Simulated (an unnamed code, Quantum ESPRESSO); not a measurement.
# Complex bands of BeSe, zinc blende type, lattice constant set to 5.254 Å, part 3 of 3

Wanted: the complex band structure of BeSe, zinc blende type, lattice constant set to 5.254 Å, as for a tunnel barrier.

Quantum ESPRESSO 7.5; plane-wave DFT, LDA, GBRV ultrasoft pseudopotentials; cross-check by the unnamed code with PAW datasets.

So far. Step 2 (Ground state): The run needed 8 iterations to bring the estimated error under 1e-09 Ry.

The structure was built from a prototype and need not be the compound's stable phase.

## Step 4: Complex band structure, with ewind = 2.0 and epsproj = 0.001

Level of this step: complex band structure by pwcond; plane-wave DFT, LDA, GBRV ultrasoft pseudopotentials (Quantum ESPRESSO).

How much does a setting matter? One run is repeated with a change.

Contents of cbs.w.in:

```
&inputcond
  outdir = './out'
  prefixl = 'scf'
  band_file = 'cbs.w'
  ikind = 0
  ewind = 2.0
  epsproj = 0.001
  nz1 = 7
  energy0 = 4.93
  denergy = -0.17
/
4
  0.00000000 0.00000000 1.00000000
  0.50000000 0.00000000 1.00000000
  0.50000000 0.50000000 1.00000000
  0.25000000 0.00000000 1.00000000
42
```

Launch:

```sh
$ OMP_NUM_THREADS=1 mpirun -n 2 pwcond.x -in cbs.w.in > cbs.w.out
```

Numbers of over 12 decimals in the logs are rounded to 6 here.

Output:

```text
[banner, memory and clock lines left out]
Program PWCOND v.7.5 starts
[citation notice left out]

[...]
./out/scf.save/

     IMPORTANT: XC functional enforced from input :
     Exchange-correlation= PZ
                           (   1   1   0   0   0   0   0)
     Any further DFT definition will be discarded
     Please, verify this is what you really want

     Reading collected, re-writing distributed wavefunctions

===== INPUT FILE containing the left lead =====

     GEOMETRY:

     lattice parameter (alat)  =       7.0206  a.u.
     the volume                =     489.3694 (a.u.)^3
     the cross section         =      49.2888 (a.u.)^2
     l of the unit cell        =       1.4142 (alat)
     number of atoms/cell      =            4
     number of atomic types    =            2

     crystal axes: (cart. coord. in units of alat)
               a(1) = (  1.0000  0.0000  0.0000 )
               a(2) = (  0.0000  1.0000  0.0000 )
               a(3) = (  0.0000  0.0000  1.4142 )

   Cartesian axes

     site n.     atom                  positions (alat units)
          1        Be     tau(  1)=(  0.0000  0.0000  1.4142  )
          2        Se     tau(  2)=(  0.5000  0.0000  0.3536  )
          3        Be     tau(  3)=(  0.5000  0.5000  0.7071  )
          4        Se     tau(  4)=(  0.0000  0.5000  1.0607  )

     nr1s                      =           30
     nr2s                      =           30
     nr3s                      =           40
     nr1sx                     =           30
     nr2sx                     =           30
     nr3sx                     =           40
     nr1                       =           32
     nr2                       =           32
     nr3                       =           45
     nr1x                      =           32
     nr2x                      =           32
     nr3x                      =           45

 _______________________________
  Radii of nonlocal spheres:

     type       ibeta     ang. mom.          radius (alat units)
       Be         1         0                    0.2302
       Be         2         0                    0.2302
       Be         3         0                    0.2302
       Be         4         1                    0.2302
       Be         5         1                    0.2302
       Be         6         2                    0.2302
       Se         1         0                    0.2575
       Se         2         0                    0.2575
       Se         3         1                    0.2575
       Se         4         1                    0.2575
       Se         5         2                    0.2575
       Se         6         2                    0.2575
----- General information -----

----- Complex band structure calculation -----

     nrx                       =           30
     nry                       =           30
     nz1                       =            7

     energy0               =         4.9E+00
     denergy               =        -1.7E-01
     nenergy               =         42
     ecut2d                =         4.0E+01
     ewind                 =         2.0E+00
     epsproj               =         1.0E-03

     number of k_|| points=    4
                       cryst. coord.
        k(    1) = (   0.0000000   0.0000000), wk =   0.2500000
        k(    2) = (   0.5000000   0.0000000), wk =   0.2500000
        k(    3) = (   0.5000000   0.5000000), wk =   0.2500000
        k(    4) = (   0.2500000   0.0000000), wk =   0.2500000
----- Information about left lead -----

     nocros                   =           14
     noins                    =           50
     norb                     =           78
     norbf                    =           78
     nrz                      =           40

      iorb      type   ibeta   ang. mom.   m       position (alat)
        1        1       1        0        1   taunew(   1)=(  0.0000  0.0000  0.0000)
        2        1       2        0        1   taunew(   2)=(  0.0000  0.0000  0.0000)
[...]
78        1       6        2        5   taunew(  78)=(  0.0000  0.0000  1.4142)
    k slab    z(k)  z(k+1)     crossing(iorb=1,norb)
    1   0.0000 0.0354 0.0354   111111111111110000000000000000000000000000000000000000000000000000000000000000
    2   0.0354 0.0707 0.0354   111111111111110000000000000000000000000000000000000000000000000000000000000000
[...]
40   1.3789 1.4142 0.0354   000000000000000000000000000000000000000000000000000000000000000011111111111111
 ngper, shell number =          149          24
 ngper, n2d =          149          58
---  E-Ef =    4.9300000  k =    0.0000000   0.0000000
---  ie =          1  ik =          1
 Nchannels of the left tip =            3
 Right moving states:
   k1(2pi/a)   k2(2pi/a)   E-Ef (eV)
  -0.0974074   0.0000000   4.9300000
   0.1372837  -0.0000000   4.9300000
   0.3547304   0.0000000   4.9300000
 Left moving states:
   k1(2pi/a)   k2(2pi/a)   E-Ef (eV)
   0.0974058   0.0000000   4.9300000
  -0.1372834  -0.0000000   4.9300000
  -0.3547295  -0.0000000   4.9300000

---  E-Ef =    4.7600000  k =    0.0000000   0.0000000
---  ie =          2  ik =          1
 Nchannels of the left tip =            1
 Right moving states:
   k1(2pi/a)   k2(2pi/a)   E-Ef (eV)
   0.3122360   0.0000000   4.7600000
 Left moving states:
   k1(2pi/a)   k2(2pi/a)   E-Ef (eV)
  -0.3122350  -0.0000000   4.7600000
[... further energies and points left out ...]
---  E-Ef =   -1.8700000  k =    0.2500000   0.0000000
---  ie =         41  ik =          4
 Nchannels of the left tip =            2
 Right moving states:
   k1(2pi/a)   k2(2pi/a)   E-Ef (eV)
   0.2249438   0.0000000  -1.8700000
   0.3988093   0.0000000  -1.8700000
 Left moving states:
   k1(2pi/a)   k2(2pi/a)   E-Ef (eV)
  -0.2249440  -0.0000000  -1.8700000
  -0.3988099   0.0000000  -1.8700000

---  E-Ef =   -2.0400000  k =    0.2500000   0.0000000
---  ie =         42  ik =          4
 Nchannels of the left tip =            2
 Right moving states:
   k1(2pi/a)   k2(2pi/a)   E-Ef (eV)
   0.0139076  -0.0000000  -2.0400000
   0.3703720   0.0000000  -2.0400000
 Left moving states:
   k1(2pi/a)   k2(2pi/a)   E-Ef (eV)
  -0.0139077  -0.0000000  -2.0400000
  -0.3703726   0.0000000  -2.0400000

[...]
```

The changed values were drawn from a wide range, not chosen for quality; the comparison shows what they did here together.

Beside the run it was changed from:

```csv
quantity,this run,unchanged run,difference
peak of the smallest κ at the zone centre (Å⁻¹),0.227,0.226,0.0010
"peak of the smallest κ at (1/2, 0) (Å⁻¹)",0.316,0.316,0
```

The physical values in this table move by up to 0.44 %.

## Step 5: Complex bands with pwcond.x, with kind = 1

Another try, with an input changed as a hurried user might.

Contents of cbs.bad.in:

```
&inputcond
  outdir = './out'
  prefixl = 'scf'
  band_file = 'cbs.bad'
  ikind = 0
  ewind = 4.0
  epsproj = 1e-05
  nz1 = 7
  kind = 1
  energy0 = 4.93
  denergy = -0.17
/
4
  0.00000000 0.00000000 1.00000000
  0.50000000 0.00000000 1.00000000
  0.50000000 0.50000000 1.00000000
  0.25000000 0.00000000 1.00000000
42
```

Launch:

```sh
$ OMP_NUM_THREADS=1 mpirun -n 2 pwcond.x -in cbs.bad.in > cbs.bad.out
```

Output:

```text
[banner, memory and clock lines left out]
Program PWCOND v.7.5 starts

          URL

 %%%%%%%%%%%%%%%%%%%%%%%%%%%%%%%%%%%%%%%%%%%%%%%%%%%%%%%%%%%%%%%%%%%%%%%%%%%%%%
     Error in routine do_cond (5010):
     reading inputcond namelist
 %%%%%%%%%%%%%%%%%%%%%%%%%%%%%%%%%%%%%%%%%%%%%%%%%%%%%%%%%%%%%%%%%%%%%%%%%%%%%%

     stopping ...
[the rest left out]
```

The input was rejected at the start.

A key was misspelt on purpose.

The message: “do_cond (5010): reading inputcond namelist”. The namelist reader stops at a key that the namelist doesn't hold; the line has to be put right or, where the proper key already stands in the input, deleted.

## Step 6: Cross-check with the unnamed code

A second code with its own PAW datasets, on the same atoms.

Level of this step: plane-wave DFT, LDA, unnamed-code PAW (unnamed code).

Contents of input.yaml:

```yaml
crystal:
  lattice:
    - [3.7151390284, 0.0, 0.0]
    - [0.0, 3.7151390284, 0.0]
    - [0.0, 0.0, 5.254]
  atoms:
    - { symbol: Be, position: [0.0, 0.0, 0.0] }
    - { symbol: Se, position: [0.5, 0.0, 0.25] }
    - { symbol: Be, position: [0.5, 0.5, 0.5] }
    - { symbol: Se, position: [0.0, 0.5, 0.75] }
kpoints:
  mp_grid: { grid: [6, 6, 6] }
hamiltonian:
  xc: lda
scf:
  occupations: { method: fixed }
  convergence: { dr2_threshold: 1.0e-09 }
output:
  transmission:
    leads: [[0, 0]]
    kpoints: [[0, 0], [0.5, 0], [0.5, 0.5], [0.25, 0]]
    e_range: [-2.04, 4.93]
    de: 0.17
```

Launch:

```sh
$ dft run input.yaml --threads 2 --pin off --max-ram 4096MiB --backend cpu --events-out ev --progress --plain --runs-dir out
```

Output:

```text
Engine: dft, x86_64-unknown-linux-gnu
Pseudopotentials: kind: paw
Pseudopotential: Be, paw, valence charge 2, recommended cutoff 420 eV (normal), Be.paw
Pseudopotential: Se, paw, valence charge 16, recommended cutoff 420 eV (normal), Se.paw
Functional definition: SPW92
  exchange = slater_x
  correlation = pw_c
Crystal: 4 atoms, lattice volume = 72.517 Å³
Basis set: ecut = 420 eV, 1449 PW (Γ)
Bands: 22, of which v1, the nominal top of the filled ones, is band 18 counted from 1 (17 counted from 0)
Symmetry: 16 space group operations
Space group: F-43m (ITA 216), of the structure as read, at distance tolerance 4.2e-5 Å
k-points: 40 of 216 (time reversal used)
Non-local potential: Be, projectors of the file, l = 0: 2, l = 1: 2, l = 2: 1
Non-local potential: Se, projectors of the file, l = 0: 2, l = 1: 2, l = 2: 3, l = 3: 1
PAW form: soft (Blöchl's): semilocal exchange-correlation on the pseudo side does not see the compensation charge
PAW frozen core: Be, regenerated for the run's functional, and the local potential with it (the file was generated under x = pbe(κ = 0.804, μ = 0.219515), c = pbe(β = 0.066725))
PAW frozen core: Se, regenerated for the run's functional, and the local potential with it (the file was generated under x = pbe(κ = 0.804, μ = 0.219515), c = pbe(β = 0.066725))
PAW one-centre angular grid: Be, 110 points (default); XC on 64 Gauss nodes
PAW one-centre angular grid: Se, 590 points (default); XC on 64 Gauss nodes
Initial density: superposition of atomic densities (neutral atoms: chi_scale 0, normalization atom), corrected by the library's trained network
Initial wavefunctions: pseudopotential atomic-orbital guess
Functional: x = slater, c = lda
SCF iter   1: F=—  HF=-10946.110528 eV  |F-HF|=—  |Δ(HF+E_count)|=         —  Δρ=4.33e-3  dr2=7.13e-3  ethr=1.77e-3  ⟨swp⟩=5.0  Hψ=3633  notcnv=0  defer=67
preconditioner: auto → Resta (q_TF=auto, 2.428 Å⁻¹)  ε∞=3.9  [insulator: Δε(μ)=2.624 eV  Ē_g=10.265 eV  n_scr=20 (ndim 8)  ℏωp=17.4 eV  f_vac=0.014  ε∞_Penn≈3.9]
SCF iter   2: F=—  HF=-10946.108636 eV  |F-HF|=—  |Δ(HF+E_count)|=   1.89e-3  Δρ=2.08e-3  dr2=1.46e-3  ethr=1.98e-5  ⟨swp⟩=2.2  Hψ=1335  notcnv=0  defer=80
SCF iter   3: F=—  HF=-10946.108391 eV  |F-HF|=—  |Δ(HF+E_count)|=   2.45e-4  Δρ=4.12e-4  dr2=9.16e-5  ethr=4.04e-6  ⟨swp⟩=2.1  Hψ=1505  notcnv=0  defer=74
SCF iter   4: F=—  HF=-10946.108374 eV  |F-HF|=—  |Δ(HF+E_count)|=   1.72e-5  Δρ=1.22e-4  dr2=1.53e-5  ethr=2.54e-7  ⟨swp⟩=2.0  Hψ=1601  notcnv=0  defer=39
SCF iter   5: F=—  HF=-10946.108369 eV  |F-HF|=—  |Δ(HF+E_count)|=   4.76e-6  Δρ=3.89e-5  dr2=1.12e-6  ethr=4.25e-8  ⟨swp⟩=2.0  Hψ=1598  notcnv=0
SCF iter   6: F=—  HF=-10946.108370 eV  |F-HF|=—  |Δ(HF+E_count)|=   8.22e-7  Δρ=7.69e-6  dr2=5.91e-8  ethr=3.11e-9  ⟨swp⟩=2.8  Hψ=1583  notcnv=0
SCF iter   7: F=-10946.108370 eV  HF=-10946.108370 eV  |F-HF|=2.07e-10  |Δ(HF+E_count)|=   9.16e-9  Δρ=9.43e-7  dr2=8.90e-10  ethr=2.78e-12  ⟨swp⟩=2.4  Hψ=3486  notcnv=0
SCF 1 converged in 7 iterations: F = -10946.108370 eV  dr2 = 8.90e-10
  greatest PAW one-centre occupation: 1.000 electrons in one spin orbital (limit 2), on the Se atom at site 3 (counted from 0), in its partial waves of l = 2
transmission: 7 of 28 steps passed
transmission: 14 of 28 steps passed
transmission: 21 of 28 steps passed
transmission: 28 of 28 steps passed
SCF converged after 7 iterations
Free energy (F): -10946.108370 eV
Harris-Foulkes:  -10946.108370 eV  (|F-HF|=2.07e-10)
Internal energy: -10946.108370 eV  (E = F + TS)
E sigma→0 (E₀):  -10946.108370 eV
Fermi energy:    5.932352 eV
--- Per-component energies (eV) ---
  E_band       = -802.779851
  E_kinetic    = 276.276092
  E_local      = -5183.620835  (includes V_loc(G=0)·N_el)
  E_nonlocal   = -1170.322880
  E_hartree    = 2543.573338
  E_xc         = -245.348431
  E_vxc        = -237.462136  (∫ρ·V_xc dr)
  E_paw        = -3763.404290  (= ΣΔE_a)
  E_vpaw       = 425.205535  (= ΣTr[D̂ρ^β])
  E_aug_tail   = -0.001240  (compensation charges beyond the density's cutoff)
  E_ewald      = -3407.755422
  E_core_change = 4.495299  (= ΣΔE_core)
  E_smearing   = -0.000000  (= −TS)
  E_closure    = 0.000000  (closes the sum)
  Σ components = -10946.108370   (vs F -10946.108370, Δ=0.00e0)
--- Band table (eV; the first three rows and the last of 40) ---
  k-point 0: bands = [... 14 lower, 3.4850, 5.9323, 5.9324, 5.9324, 8.5319, 9.6451, 10.1125, 10.8876]
  k-point 1: bands = [... 14 lower, 3.5958, 5.3608, 5.6607, 5.6607, 8.6969, 10.1218, 10.2709, 10.8816]
  k-point 2: bands = [... 14 lower, 3.9205, 4.2492, 5.0616, 5.0616, 9.1189, 10.1023, 10.7687, 11.5355]
  k-point 39: bands = [... 14 lower, 2.4148, 2.4148, 2.8984, 2.8984, 11.8847, 11.8847, 12.7042, 12.7042]
--- Transmission ---
  basis      : 121 plane waves across, 7 finite elements along
  points     : 4, as listed
  energies   : 42 from -2.040000 to 4.930000 eV about the Fermi level, 0.170000 eV apart; the leads are filled to 1.299775 eV, and channels, transmission and decay are at 1.360000 eV
  crystal 0  : Se2Be2, at the sites [0, 0], period 5.2540 Å: whole cells are its period
    offset         : up to 0.0000 Å between an atom of the period and one for which it stands
    channels       : 0.000000e0 a spin
    conductance    : none, the energies end too early or step too widely for 300 K: set another output.transmission.e_range or a lower de, or, where they end at an eighth of basis.ecutwfc, a higher one
    slowest decay  : 0.2184 /Å at (0.0000, 0.0000)
```

Wall time 11 s (2 threads); peak memory 0.46 GiB.

This step gave:

```
free energy                                      : -10946.1084 eV
gap by band count                                : 2.600 eV
symmetry operations                              : 16
slowest decay at the grid energy nearest mid-gap : 0.2184 Å⁻¹
peak of the smallest κ at the zone centre        : 0.2255 Å⁻¹
peak of the smallest κ at (1/2, 0)               : 0.3158 Å⁻¹
peak of the smallest κ at (1/4, 0)               : 0.3116 Å⁻¹
valence top, on the run's zero                   : 5.932 eV
```

K across = (0, 0) in the cell's reciprocal vectors; values within 0.0025 1/Å of each other count once, columns are sorted by size at each energy, a dash where no further value was kept. Im kz of the slowest decaying states against energy, zero at the highest filled level of the SCF mesh:

```csv
energy (eV),decay 1 (Å⁻¹),decay 2 (Å⁻¹),decay 3 (Å⁻¹)
-2.04,0.880,-,-
-1.53,0.833,-,-
-1.02,0.784,1.47,-
-0.51,0.732,1.38,-
0.00,0.00279,0.676,1.29
0.17,0.0970,0.146,0.656
0.68,0.177,0.267,0.592
1.19,0.212,0.322,0.517
1.70,0.225,0.349,0.424
2.21,0.221,0.289,0.358
2.72,0.200,0.351,0.693
3.40,0.128,0.321,0.478
3.91,0.268,0.278,1.35
4.42,0.0782,0.209,1.31
4.93,0.0473,1.26,1.44
```

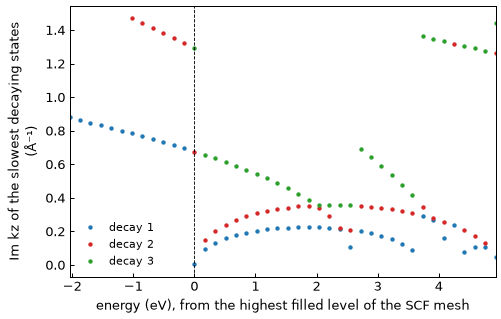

Im kz of the slowest decaying states against energy.

K across = (0, 0) in the cell's reciprocal vectors. Table of Re kz of states that move upwards by energy, zero at the highest filled level of the SCF mesh:

```csv
energy (eV),channel 1 (Å⁻¹),channel 2 (Å⁻¹),channel 3 (Å⁻¹)
-2.04,-0.460,0.385,0.385
-1.70,-0.401,0.528,0.528
-1.19,-0.497,-0.497,-0.314
-0.85,-0.392,-0.392,-0.253
-0.34,-0.226,-0.226,-0.148
0.00,-,-,-
0.34,-,-,-
0.85,-,-,-
1.19,-,-,-
1.70,-,-,-
2.04,-,-,-
2.55,-,-,-
2.89,0.269,-,-
3.23,0.416,-,-
3.74,-0.583,0.0406,-
4.08,-0.442,0.165,-
4.59,0.317,-,-
4.93,-0.135,0.164,0.426
```

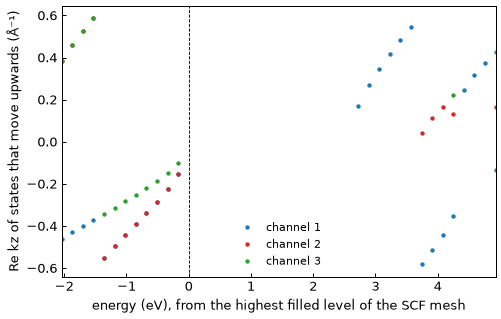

Re kz of states that move upwards against energy.

K across = (1/2, 0) in the cell's reciprocal vectors; values within 0.0025 1/Å of each other count once, columns are sorted by size at each energy, a dash where no further value was kept. The Im kz of the slowest decaying states by energy, zero at the highest filled level of the SCF mesh:

```csv
energy (eV),decay 1 (Å⁻¹),decay 2 (Å⁻¹),decay 3 (Å⁻¹)
-2.04,0.859,1.42,-
-1.53,0.687,1.37,-
-1.02,1.31,-,-
-0.51,0.188,0.604,1.25
0.00,0.253,0.691,1.20
0.17,0.268,0.705,1.18
0.68,0.298,0.726,1.11
1.19,0.313,0.726,1.05
1.70,0.315,0.713,0.983
2.21,0.305,0.691,0.911
2.72,0.281,0.660,0.834
3.40,0.216,0.605,0.719
3.91,0.101,0.552,0.616
4.42,0.483,0.487,-
4.93,0.151,0.404,-
```

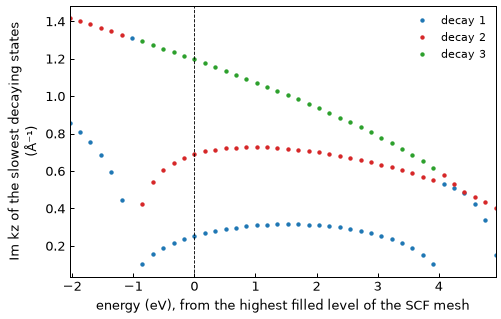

Im kz of the slowest decaying states, plotted against energy.

K across = (1/2, 1/2) in the cell's reciprocal vectors; values within 0.0025 1/Å of each other count once, columns are sorted by size at each energy, a dash where no further value was kept. Im kz of the slowest decaying states against energy, zero at the highest filled level of the SCF mesh:

```csv
energy (eV),decay 1 (Å⁻¹),decay 2 (Å⁻¹)
-2.04,0.241,0.248
-1.70,0.304,0.309
-1.19,0.344,0.369
-0.85,0.356,0.393
-0.34,0.358,0.415
0.00,0.352,0.423
0.34,0.341,0.425
0.85,0.315,0.420
1.19,0.291,0.412
1.70,0.241,0.392
2.04,0.194,0.374
2.55,0.0594,0.338
2.89,0.307,-
3.23,0.269,-
3.74,0.188,-
4.08,0.0913,-
4.59,-,-
4.93,-,-
```

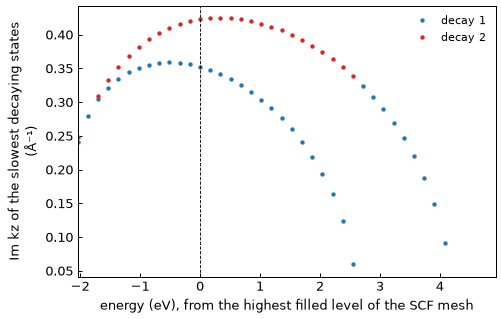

Im kz of the slowest decaying states against energy.

K across = (1/4, 0) in the cell's reciprocal vectors; values within 0.0025 1/Å of each other count once, columns are sorted by size at each energy, a dash where no further value was kept. The Im kz of the slowest decaying states by energy, zero at the highest filled level of the SCF mesh:

```csv
energy (eV),decay 1 (Å⁻¹),decay 2 (Å⁻¹),decay 3 (Å⁻¹)
-2.04,0.0165,0.0874,1.15
-1.53,0.116,1.09,1.42
-1.02,1.03,1.37,-
-0.51,0.0720,0.975,1.32
0.00,0.210,0.220,0.913
0.17,0.233,0.284,0.892
0.68,0.279,0.399,0.826
1.19,0.303,0.464,0.755
1.70,0.312,0.505,0.678
2.21,0.307,0.528,0.591
2.72,0.288,0.486,0.538
3.40,0.234,0.274,0.530
3.91,0.148,0.501,0.785
4.42,0.441,0.725,0.913
4.93,0.107,0.146,0.329
```

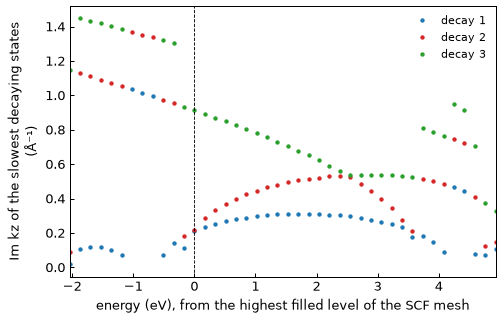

Im kz of the slowest decaying states against energy.

## Step 7: Worked from the printed numbers

T falls as exp(−2κd). With κ = 0.216 1/Å, 10 Å of barrier pass exp(−2 × 0.216 × 10) = 0.013 of that channel, interfaces aside.

## Step 8: Summary of results

| Item | Value |
| --- | --- |
| gap on the SCF mesh | 2.59 eV |
| smallest κ at mid-gap among the four k points, at the zone centre | 0.216 Å⁻¹ |
| peak of the smallest κ in the stop band at the zone centre | 0.226 Å⁻¹ |
| peak of the smallest κ in the stop band at (1/2, 0) | 0.316 Å⁻¹ |
| peak of the smallest κ in the stop band at (1/4, 0) | 0.312 Å⁻¹ |
| energy of the peak at the zone centre, over the highest filled level | 1.87 eV |
| peak at the zone centre by the unnamed code | 0.225 Å⁻¹ |

With a gap of 2.59 eV on the mesh, the smallest κ at mid-gap among the four k points, at the zone centre is 0.216 Å⁻¹ (LDA, GBRV ultrasoft). For a barrier with the Fermi level at mid-gap the slowest state found, at the zone centre, loses a factor of ten in probability every 5.3 Å or so. Stop bands away from the zone centre are mostly wider than the gap, so their peaks can lie above the conduction bottom. At the zone centre pwcond's peak is 0.226 and the unnamed code's 0.225 1/Å, 0 % apart. The cell is the a/√2 one, turned by 45°, with two primitive cells, so X along [001] folds onto kz = 0. A semilocal gap is too small, often by a third to a half and by more in narrow-gap crystals, so real barriers decay faster. Spin-orbit coupling is left out; depending on the atoms that carry the levels of interest, it can split and shift them by tens to hundreds of meV.

[Logs are printed without paths, hosts, clocks, repeated set-up lines and the standing remarks that a program may print on its own settings, such as how far it seeks lower states.]

[Hosts, paths, dates, database ids (printed as entryN), source tags and the programs' standing remarks are cut or masked in the printed files.]

[Maps of the electrostatic potential energy from the unnamed code leave out the sawtooth potential of an applied field or a dipole correction, so their vacuum need not be flat; planar profiles and work functions include it.]
